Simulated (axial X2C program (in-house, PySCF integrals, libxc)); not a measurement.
**TiC: relativistic diatomic calculation**

- system: TiC, single determinant with M_S = 1 and |Λ| = 0.
- method: HF, spin-free X2C-1e, Ti dyall-cv3z, C dyall-v3z (cores contracted) (axial X2C program (in-house, PySCF integrals, libxc))

**Input**
```
{"zs": [22, 6], "q": 0, "bas": ["dyall-cv3z", "dyall-v3z"], "levels": ["PBE0", "HF", "B3LYP"], "cc": true, "r0": 1.84, "thr": -1.0, "nmax": 90, "npts": 10, "nst": 2, "ntry": 6}
```

The line is the task of a batch: nuclear charges, charge, bases, the levels to run, a first guess of the distance and further settings. This report covers HF without spin-orbit coupling. The log is that of the reference distance 1.643 Å.

Launched within a batch (the task file carries these settings):
```bash
python <driver script> task.json out
```

**The program's output**
```
spin-free X2C-1e  HF
basis functions 158  fitting functions 909  grid points 5073
iter        total energy     max residual
   1       -890.408533774     1.91e-01
   2       -890.424529554     2.68e-02
   3       -890.429017654     5.96e-02
   4       -890.431372908     3.41e-03
   5       -890.431639927     2.85e-03
   6       -890.431822590     2.42e-03
   7       -890.431874586     1.21e-03
   8       -890.431932532     9.98e-04
   9       -890.431995867     1.93e-03
  10       -890.432124653     2.53e-03
  11       -890.432350031     4.02e-03
  12       -890.432712826     4.25e-03
  13       -890.435639241     9.10e-03
  14       -890.435811883     1.93e-02
  15       -890.437234839     1.25e-02
  16       -890.437455230     1.39e-02
  17       -890.437679074     1.42e-02
  18       -890.438127915     1.57e-02
  19       -890.438739917     1.75e-02
  20       -890.439658584     1.91e-02
  21       -890.441329814     1.96e-02
  22       -890.443877120     1.67e-02
  23       -890.447867976     1.34e-02
  24       -890.452456292     5.39e-03
  25       -890.454340620     2.85e-03
  26       -890.454680557     1.19e-03
  27       -890.454713220     8.30e-04
  28       -890.454734035     2.22e-04
  29       -890.454735239     8.91e-05
  30       -890.454735382     4.32e-05
  31       -890.454735403     1.36e-05
  32       -890.454735408     3.79e-06
  33       -890.454735408     1.64e-06
converged
one-electron -1304.41687275  Coulomb 418.03795968  exact exchange -46.59036393  xc functional 0.00000000  nuclear repulsion 42.51454160
correlated 8  virtual 252  natural virtual 89  E(MP2) -0.186693363  MP2 remainder -0.006228584
iter   CCSD correlation   residual
   1     -0.192766658   1.74e-01
   2     -0.208468004   1.19e-01
   3     -0.229562237   8.66e-02
   4     -0.238887789   4.38e-02
   5     -0.242469137   1.74e-02
   6     -0.242673735   8.79e-03
   7     -0.243307217   4.31e-03
   8     -0.243263009   1.62e-03
   9     -0.243303454   7.89e-04
  10     -0.243312305   2.96e-04
  11     -0.243319238   1.27e-04
  12     -0.243320038   5.45e-05
  13     -0.243320901   2.59e-05
  14     -0.243321905   1.12e-05
  15     -0.243322227   6.14e-06
  16     -0.243322627   3.67e-06
  17     -0.243322630   1.60e-06
(T) -0.017761214230301442  T1 0.1907  D1 0.2974  max T2 0.104
```

**The points of the curve**

| R (Å) | E (hartree) | dipole (D; origin at the first atom, positive when the second is positive) | highest filled (eV) | lowest empty (eV) |
| --- | --- | --- | --- | --- |
| 1.429 | −890.401286 | −1.47 | −6.39 | 0.30 |
| 1.495 | −890.422243 | −1.81 | −6.51 | 0.26 |
| 1.544 | −890.433789 | −1.93 | −6.51 | 0.24 |
| 1.594 | −890.444395 | −2.02 | −6.50 | 0.21 |
| 1.643 | −890.454735 | −2.05 | −6.49 | 0.20 |
| 1.700 | −890.466010 | −2.06 | −6.50 | 0.19 |
| 1.758 | −890.475789 | −2.08 | −6.51 | 0.19 |
| 1.832 | −890.485659 | −2.17 | −6.54 | 0.16 |
| 1.922 | −890.493595 | −2.36 | −6.60 | 0.11 |
| 2.054 | −890.498232 | −2.78 | −6.70 | 0.01 |

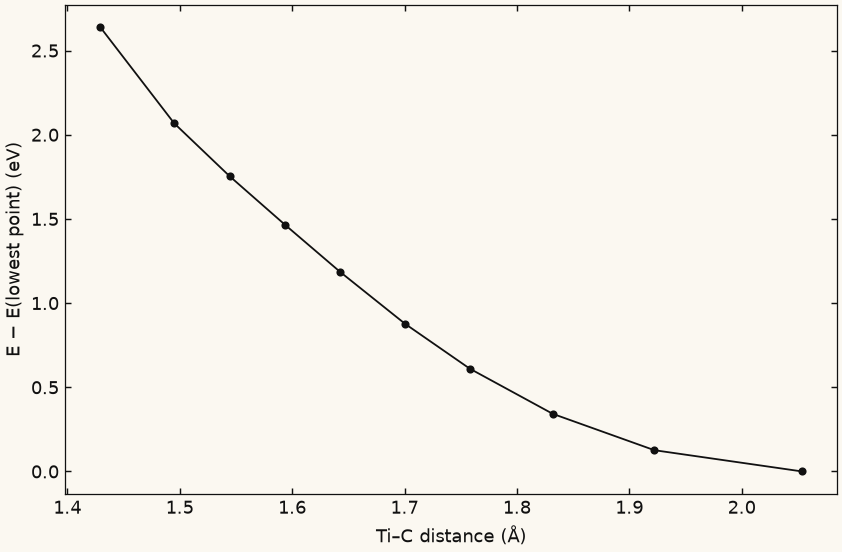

Figure 1. Energy at 10 bond lengths, for one set of occupations held fixed; the line joins the points. The lowest point is at 2.05 Å, the end of the range, so no minimum is bracketed. The lowest point lies 1.08 eV below Ti + C.

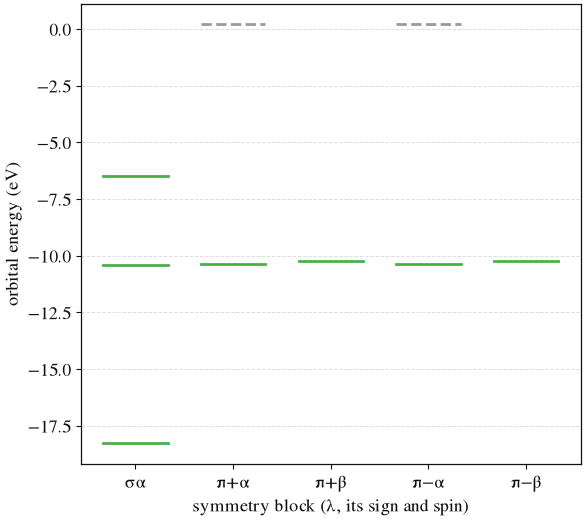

Figure 2. Orbital energies near the frontier at 1.64 Å, filled (solid) and empty (dashed); a label such as π−α means λ = −1 and α spin. The highest filled orbital (σα; 67 % Ti s, 20 % Ti p) lies at −6.49 eV, the lowest empty one (π−α; 87 % Ti p, 10 % C p) at 0.20 eV.

**Summary**

- outcome: converged
- largest ⟨S²⟩ along the curve: 3.82
- hardware: 1 thread of Arm Neoverse V1, 24 GiB of memory available, shared host
- wall time: 4.2 s
- peak memory: 0.52 GiB

**Notes**

Hartree–Fock lacks correlation, so it usually binds too weakly. ⟨S²⟩ reaches 3.82 where a pure state of this multiplicity has 2.00, so the determinant is spin-contaminated.
